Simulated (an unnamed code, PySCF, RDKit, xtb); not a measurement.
# Solving CH5Cl2FGeSi, step by step

Given the formula CH5Cl2FGeSi and nothing else, which arrangement of the atoms is the most stable in the gas at 298.15 K, and what are its properties?

The funnel: GFN2-xTB relaxations, single points with a density functional, relaxations at PBE0-D3(BJ)/def2-SVP, harmonic vibrations, and a last energy at a higher level. All values are calculated.

4 further runs of the same task are left out: 4 set aside as unsound or not needed.

## (1) Candidates

All bonding patterns within simple valence rules are listed by program: one Lewis structure each, at most two rings and one unusual centre or charged pair. O–O, O–halogen and N–halogen bonds and N–N–N chains are not drawn. That gives 61 candidates.

c015 F[SiH2][GeH2][CH](Cl)Cl; c033 [CH3][Ge@]([F])([Cl])[SiH2]Cl; c056 F[C@H](Cl)[Si@H](Cl)[GeH3]; c059 C[Si@H](Cl)[Ge@H]([F])[Cl]; c066 F[C@H](Cl)[GeH2][SiH2]Cl; c094 [F][GeH2][SiH2]C(Cl)Cl; c102 [F][Ge@H]([Cl])[C@H]([SiH3])Cl; c113 F[Si@@H](Cl)[C@H](Cl)[GeH3]; c136 F[C@](Cl)([GeH3])[SiH2]Cl; c139 FC[SiH2][GeH]([Cl])[Cl]; c140 [F][GeH2][CH2][SiH](Cl)Cl; c174 F[SiH2][C](Cl)(Cl)[GeH3]; c180 [F][GeH2][Si@H](Cl)CCl; c188 C[Si-](F)(Cl)(Cl)[GeH2+]; c209 F[C@H]([SiH2]Cl)[GeH2][Cl]; c231 [F][Ge@H]([SiH3])[CH](Cl)Cl; c241 [F][Ge]([Cl])([Cl])[CH2][SiH3]; c242 [F][Ge@H]([Cl])[CH2][SiH2]Cl; c259 F[C@H]([SiH3])[GeH]([Cl])[Cl]; c267 [CH3][Ge-]([F])([SiH2+])([Cl])[Cl]; c284 [F][Ge@H]([CH2]Cl)[SiH2]Cl; c290 F[Si@H](CCl)[GeH2][Cl]; c301 F[CH2][Ge@H]([Cl])[SiH2]Cl; c303 F[C@]([SiH3])(Cl)[GeH2][Cl]; c338 [F][Ge@H]([Cl])[SiH2]CCl; c342 F[C@@H](Cl)[Si@H](Cl)[GeH3]; c343 F[Si@](Cl)([GeH3])CCl; c357 F[C@H](Cl)[SiH2][GeH2][Cl]; c371 FC(Cl)(Cl)[SiH2][GeH3]; c378 C[Si@](F)(Cl)[GeH2][Cl]; c395 [F][GeH2][C@H](Cl)[SiH2]Cl; c399 F[C@H](Cl)[Ge@H]([SiH3])[Cl]; c433 [CH3][Ge@H]([F])[SiH](Cl)Cl; c437 C[Si](Cl)(Cl)[GeH2][F]; c470 F[Si](Cl)(Cl)[CH2][GeH3]; c502 [CH3][Ge@H]([Cl])[Si@H](F)Cl; c511 C[SiH2][Ge]([F])([Cl])[Cl]; c519 C[Si@H](F)[GeH]([Cl])[Cl]; c522 C[Si@@H](Cl)[Ge@H]([F])[Cl]; c544 F[C@@H](Cl)[Ge@H]([SiH3])[Cl]; and 21 more.

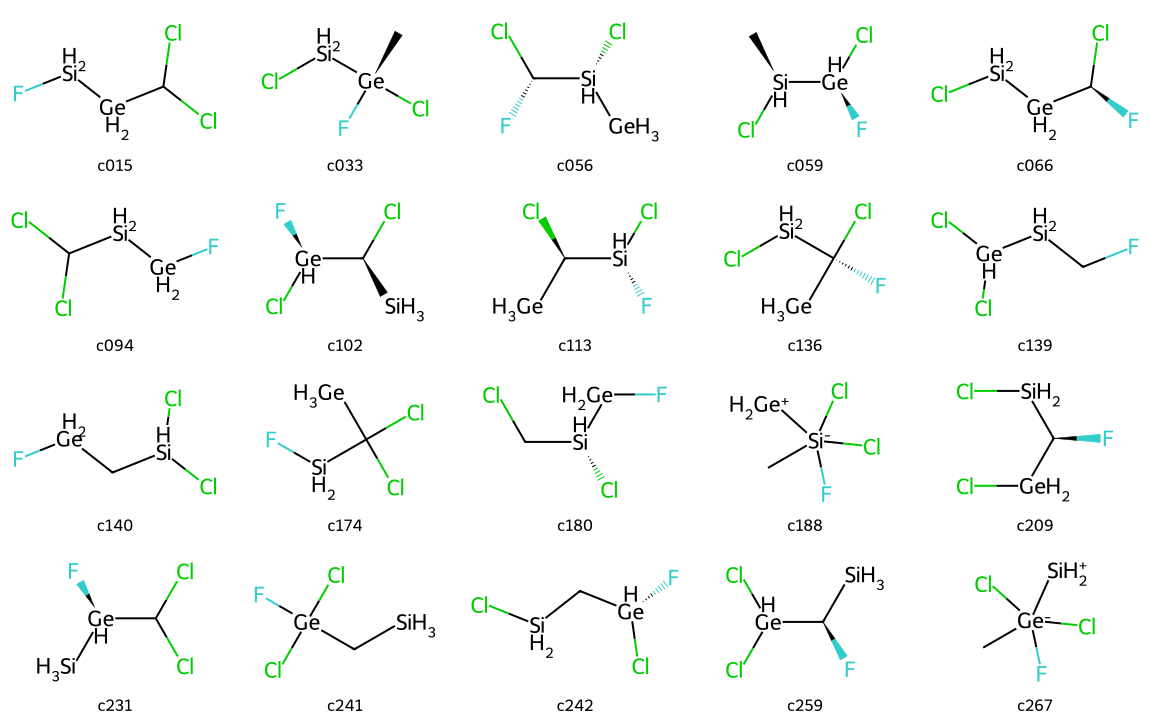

Structural formulas of the candidates (the first 20).

Candidates are built by distance geometry, with a force field where one applies, in up to four conformers (letters a to d). 6 starts with atoms placed at random are added, to find patterns that the rules miss.

## (2) Search with GFN2-xTB

All 109 starts are relaxed the same way. One of them, c399b (enumerated, embedded by distance geometry and UFF), in full:

start.xyz

```xyz
11
c399b
C     -2.010698     0.290703     0.112360
Cl    -3.401591     0.593913     1.194159
Cl    -0.231824    -0.612773     2.848247
F     -2.102836     1.130182    -0.983395
Ge    -0.381434     0.710984     1.075121
Si     1.484283     0.352933    -0.316265
H     -1.969525    -0.733630    -0.206494
H     -0.414444     2.190817     1.569819
H      1.324605     1.243614    -1.483210
H      2.677574     0.678467     0.448159
H      1.479658    -1.015640    -0.762688
```

Started as:

```sh
$ xtb start.xyz --gfn 2 --opt
```

Log, shortened:

```text
* xtb version 6.7.1
[...]
          :  # basis functions                  53          :
[...]
          :  # electrons                        38          :
[...]
          :  Hamiltonian                  GFN2-xTB          :
[...]
          :  net charge                          0          :
          :  unpaired electrons                  0          :
[...]
   *** convergence criteria satisfied after 15 iterations ***
[...]
   *** GEOMETRY OPTIMIZATION CONVERGED AFTER 63 ITERATIONS ***
[...]
   *** convergence criteria satisfied after 3 iterations ***
[...]
         ::                     SUMMARY                     ::
         :::::::::::::::::::::::::::::::::::::::::::::::::::::
         :: total energy             -22.233861508058 Eh    ::
         :: gradient norm              0.000795142016 Eh/a0 ::
         :: HOMO-LUMO gap              4.506889580388 eV    ::
         ::.................................................::
         :: SCC energy               -22.305696009325 Eh    ::
         :: -> isotropic ES            0.028652290427 Eh    ::
         :: -> anisotropic ES         -0.001077819799 Eh    ::
         :: -> anisotropic XC         -0.001321449833 Eh    ::
         :: -> dispersion             -0.009592580357 Eh    ::
         :: repulsion energy           0.071834501266 Eh    ::
         :: add. restraining           0.000000000000 Eh    ::
         :: total charge              -0.000000000000 e     ::
         :::::::::::::::::::::::::::::::::::::::::::::::::::::
[...]
        19        2.0000           -0.3997850             -10.8787 (HOMO)
        20                         -0.2341598              -6.3718 (LUMO)
[...]
          | TOTAL ENERGY              -22.233861508058 Eh   |
          | GRADIENT NORM               0.000795142016 Eh/α |
          | HOMO-LUMO GAP               4.506889580388 eV   |
           -------------------------------------------------
[...]
```

Hardware: 2 threads of AMD EPYC 9R45 (Zen 5), shared host.

## (3) Distinct minima at GFN2-xTB

109 of the 109 relaxations converged; 2 ended on a minimum already found. 107 distinct structures remain, the lowest 22 here:

| label | start | SMILES after | spin | energy (kcal/mol) | note |
| --- | --- | --- | --- | --- | --- |
| c683a | drawn | [CH3][Ge]([Cl])([Cl])[SiH2]F | singlet | 0.0 |  |
| c519a | drawn | C[Si@H](F)[GeH]([Cl])[Cl] | singlet | 3.7 |  |
| c519b | drawn | C[Si@H](F)[GeH]([Cl])[Cl] | singlet | 4.2 |  |
| c511b | drawn | C[SiH2][Ge]([F])([Cl])[Cl] | singlet | 7.4 |  |
| c511a | drawn | C[SiH2][Ge]([F])([Cl])[Cl] | singlet | 7.6 |  |
| c893a | drawn | [CH3][Ge@@H]([Cl])[Si@H](F)Cl | singlet | 10.5 |  |
| c893b | drawn | [CH3][Ge@@H]([Cl])[Si@H](F)Cl | singlet | 10.6 |  |
| c502b | drawn | [CH3][Ge@H]([Cl])[Si@H](F)Cl | singlet | 10.7 |  |
| c502a | drawn | [CH3][Ge@H]([Cl])[Si@H](F)Cl | singlet | 11.1 |  |
| c921a | drawn | F[SiH2][CH2][GeH]([Cl])[Cl] | singlet | 11.2 |  |
| c921b | drawn | F[SiH2][CH2][GeH]([Cl])[Cl] | singlet | 11.7 |  |
| c033a | drawn | [CH3][Ge@]([F])([Cl])[SiH2]Cl | singlet | 12.9 |  |
| c267a | drawn | [CH3][Ge@]([F])([Cl])[SiH2]Cl | singlet | 13.1 | bonds changed |
| c033b | drawn | [CH3][Ge@]([F])([Cl])[SiH2]Cl | singlet | 13.4 |  |
| c267b | drawn | [CH3][Ge@]([F])([Cl])[SiH2]Cl | singlet | 13.7 | bonds changed |
| c378a | drawn | C[Si@](F)(Cl)[GeH2][Cl] | singlet | 15.1 |  |
| c188b | drawn | C[Si@](F)(Cl)[GeH2][Cl] | singlet | 15.3 | bonds changed |
| c522a | drawn | C[Si@@H](Cl)[Ge@H]([F])[Cl] | singlet | 16.1 |  |
| c522b | drawn | C[Si@@H](Cl)[Ge@H]([F])[Cl] | singlet | 16.5 |  |
| c059b | drawn | C[Si@H](Cl)[Ge@H]([F])[Cl] | singlet | 16.6 |  |
| c059a | drawn | C[Si@H](Cl)[Ge@H]([F])[Cl] | singlet | 17.0 |  |
| c648a | drawn | F[Si@H](Cl)[CH2][GeH2][Cl] | singlet | 19.2 |  |

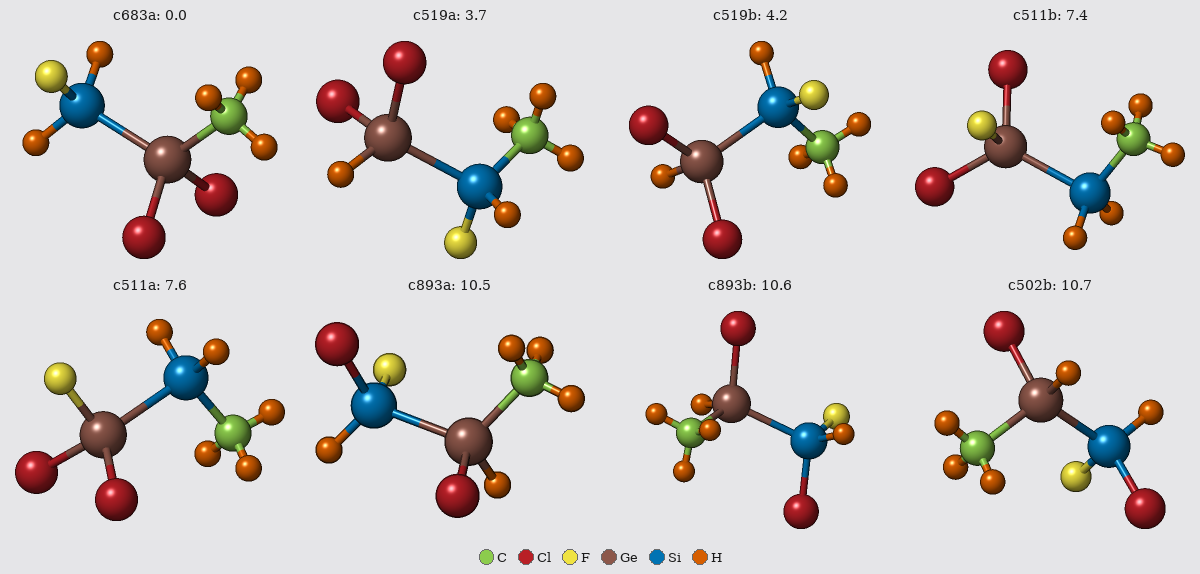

The 8 lowest minima that did not fall apart, with their GFN2-xTB energies in kcal/mol.

## (4) Single points on the low minima

A choice of the minima (the low ones first, few conformers of a pattern, up to a cap) and the lowest that fell apart get a single point at r2SCAN-D4/def2-SVP on the tight-binding geometry, and one at HF/STO-3G for comparison. The lowest singlets are also tried as triplets at the same geometry (label ending in t). Within 40 kcal/mol but not screened, among others: c033b, c267b, c522b, c059b, c059a, c648a, c648b, c241a, c692b, c692a and 10 more. The first, c683a:

input.yaml

```yaml
crystal:
  periodic: [false, false, false]
  atoms:
    - {symbol: C, position_ang: [1.693478, 1.368536, -0.587134]}
    - {symbol: Cl, position_ang: [-0.182786, -1.344836, -0.391256]}
    - {symbol: Cl, position_ang: [-0.099210, 0.515958, -3.222777]}
    - {symbol: F, position_ang: [-1.941836, 2.133962, 1.167778]}
    - {symbol: Ge, position_ang: [-0.130999, 0.688533, -1.077972]}
    - {symbol: Si, position_ang: [-2.057920, 1.950721, -0.424021]}
    - {symbol: H, position_ang: [1.868585, 2.340211, -1.039701]}
    - {symbol: H, position_ang: [1.787194, 1.460822, 0.490809]}
    - {symbol: H, position_ang: [2.450667, 0.675559, -0.945577]}
    - {symbol: H, position_ang: [-3.326896, 1.273927, -0.637363]}
    - {symbol: H, position_ang: [-2.004371, 3.309192, -0.942252]}
basis:
  gaussian:
    orbitals: def2-SVP
hamiltonian:
  xc: {name: r2SCAN}
  dispersion: d4
scf:
  lower_state_search: "off"
```

Started as:

```sh
$ dft run input.yaml --threads 2 --pin off --max-ram 4350MiB --events-out events.jsonl --progress --plain --runs-dir runs
```

Log, shortened:

```text
Warning: RAYON_NUM_THREADS=2 ignored (pool sized by the plan → 2); use --threads N
Functional definition: r2SCAN
  name "r2SCAN"
[...]
1533 factors; their error is unknown
[...]
mean field -93256.23303104 eV, -3427.1033525458 hartree, gradient 8.7e-6 eV, S^2 0.000000; 0 other end points of the search recorded, 0 dependent functions left out
reference -93256.23304093 eV, -3427.1033529091 hartree; 50, 50 occupied and 89, 89 virtual orbitals, 1533 factors
Total energy: -93256.31714393 eV, -3427.1064436375 hartree
Checks for a lower state left out: stability, starts, cluster_reference, orbital_swaps, neighbouring_geometries, increment
```

Wall time 1.8 s (2 threads of AMD EPYC 9R45 (Zen 5), shared host); peak memory 0.21 GiB.

Relative energies in kcal/mol, each column from its lowest structure that stays in one piece:

| label | SMILES | spin | GFN2-xTB | HF/STO-3G | r2SCAN-D4/def2-SVP |
| --- | --- | --- | --- | --- | --- |
| c188b | C[Si@](F)(Cl)[GeH2][Cl] | singlet | 15.3 | 0.0 | 0.0 |
| c378a | C[Si@](F)(Cl)[GeH2][Cl] | singlet | 15.1 | 0.5 | 0.2 |
| c893a | [CH3][Ge@@H]([Cl])[Si@H](F)Cl | singlet | 10.5 | 5.6 | 5.7 |
| c502b | [CH3][Ge@H]([Cl])[Si@H](F)Cl | singlet | 10.7 | 5.3 | 5.8 |
| c893b | [CH3][Ge@@H]([Cl])[Si@H](F)Cl | singlet | 10.6 | 4.8 | 5.8 |
| c519a | C[Si@H](F)[GeH]([Cl])[Cl] | singlet | 3.7 | 2.7 | 6.0 |
| c502a | [CH3][Ge@H]([Cl])[Si@H](F)Cl | singlet | 11.1 | 5.7 | 6.7 |
| c519b | C[Si@H](F)[GeH]([Cl])[Cl] | singlet | 4.2 | 3.5 | 7.5 |
| c683a | [CH3][Ge]([Cl])([Cl])[SiH2]F | singlet | 0.0 | 4.7 | 9.8 |
| c921a | F[SiH2][CH2][GeH]([Cl])[Cl] | singlet | 11.2 | 10.8 | 10.7 |
| c921b | F[SiH2][CH2][GeH]([Cl])[Cl] | singlet | 11.7 | 11.4 | 11.0 |
| c522a | C[Si@@H](Cl)[Ge@H]([F])[Cl] | singlet | 16.1 | 17.7 | 16.9 |
| c511b | C[SiH2][Ge]([F])([Cl])[Cl] | singlet | 7.4 | 15.0 | 18.0 |
| c511a | C[SiH2][Ge]([F])([Cl])[Cl] | singlet | 7.6 | 13.9 | 18.5 |
| c033a | [CH3][Ge@]([F])([Cl])[SiH2]Cl | singlet | 12.9 | 18.0 | 19.4 |
| c267a | [CH3][Ge@]([F])([Cl])[SiH2]Cl | singlet | 13.1 | 17.4 | 19.5 |
| c188a | [CH3][Si]1([F])[Cl][Ge]1[Cl].[H][H] ‡ | singlet | 21.2 | 82.5 | 42.4 |
| c188bt | C[Si@](F)(Cl)[GeH2][Cl] | triplet | – | – | 122.6 |
| c893at | [CH3][Ge@@H]([Cl])[Si@H](F)Cl | triplet | – | – | 124.1 |

‡ marks the bonded skeleton alone, with all bonds drawn single: no Lewis structure was assigned that passes a check against the bond lengths.

Measured from c188b, GFN2-xTB misplaces c511a by 26 kcal/mol against r2SCAN-D4/def2-SVP, so minima dropped on its energies alone could hide the lowest isomer.

(Continued in part 2 of 3.)
